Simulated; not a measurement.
Cl2FH3Si2

```xyz
8

Si   -0.9047   -0.3962    0.7369
Si    0.8984    0.8029   -0.4928
F     0.1801   -0.8738   -0.7176
Cl    2.8989    0.3493   -0.3219
Cl    0.6833    1.5739   -2.3894
H    -0.2595   -0.3427    2.0682
H    -1.9612    0.6193    0.5231
H    -1.5355   -1.7327    0.5934
```

A transition-state structure; geometry: PBE0-D4/def2-TZVP.

These are results of RKS PBE0-D4/def2-TZVPP, not measurements.

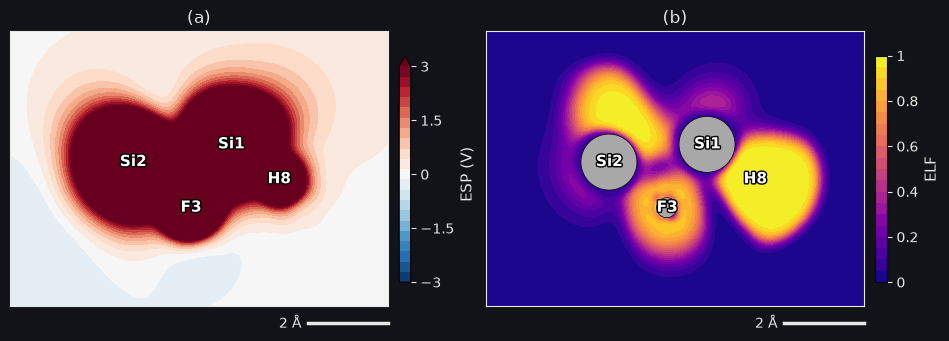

Figure 1. (a) electrostatic potential; (b) electron localisation function on the plane of atoms Si2, Si1 and H8. Grey discs cover the atomic cores in the ELF map.

Read the bonding off the picture.

The plane passes through Si, F and H nuclei.
Si–F (1.84 Å): the ELF peaks at about 0.85 in the valence shell of F, 0.6 Å from its nucleus, and is about 0.45 at the midpoint.
Si–Si (2.49 Å): the ELF peaks at about 0.75 between the atoms.
Si–H (1.48 Å): the ELF climbs to about 1 towards the hydrogen, as it does in any bond to H.
The ELF also peaks beside F3, away from the bonds: lone-pair regions.
In this plane, outside the dense part of the molecule, the potential is most negative (−0.4 V) near Cl5, which lies off the plane.

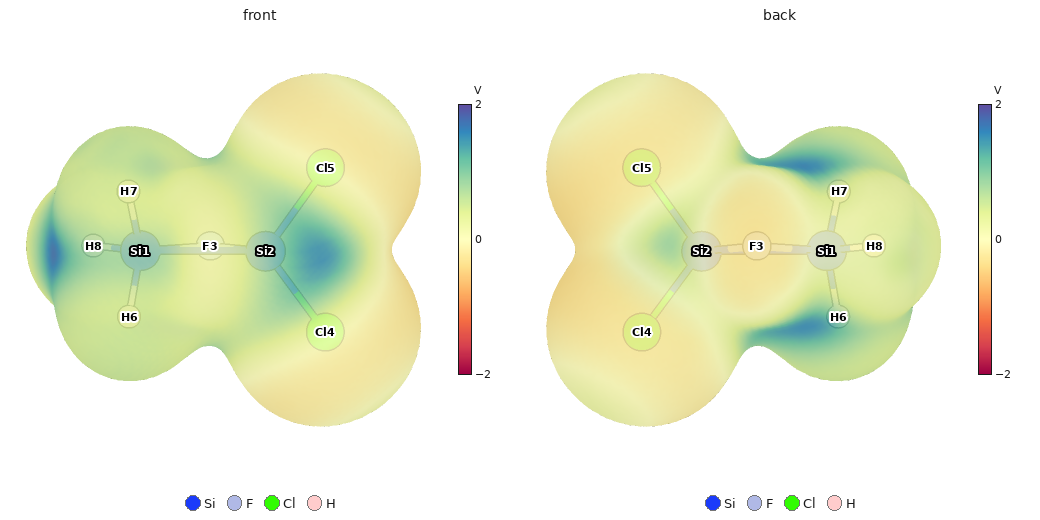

Figure 2. The electrostatic potential painted on the density surface at 0.002 e/bohr³, seen from the front and from behind; red is negative and blue positive.

Describe the electrostatic potential map.

The most negative region (about −0.4 V) lies over Cl4 and Cl5, the most positive (about +1.6 V) over Si1 and Si2. Cl4 shows a σ-hole: about +0.2 V at the tip opposite its bond, against about −0.2 V on its flanks. Cl5 shows a σ-hole: about +0.2 V at the tip opposite its bond, against about −0.2 V on its flanks.

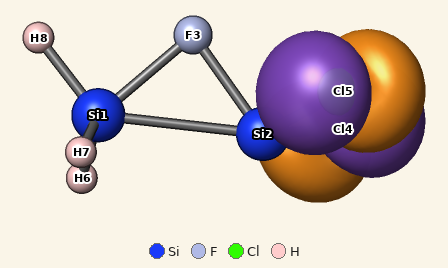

Figure 3. The HOMO−1 at ±0.15 Å⁻³ᐟ² (orange and purple are the two phases), seen from one side.

What is the character of this orbital?

Its weight (Hirshfeld) is mainly on Cl4 (about 45 %) and Cl5 (about 45 %); largely a combination of lone pairs on Cl4 and Cl5. Its energy is −9.26 eV.

Timing: the PBE0-D4/def2-TZVPP run behind this (8 atoms in its input) took 7.5 s (wall time) on 4 threads of Intel Xeon at 2.5 GHz. The command was `dft run in.yaml --threads 4 --pin off --events-out ev --progress --plain --max-ram 9574MiB`. The host was shared, and the program was a development build.
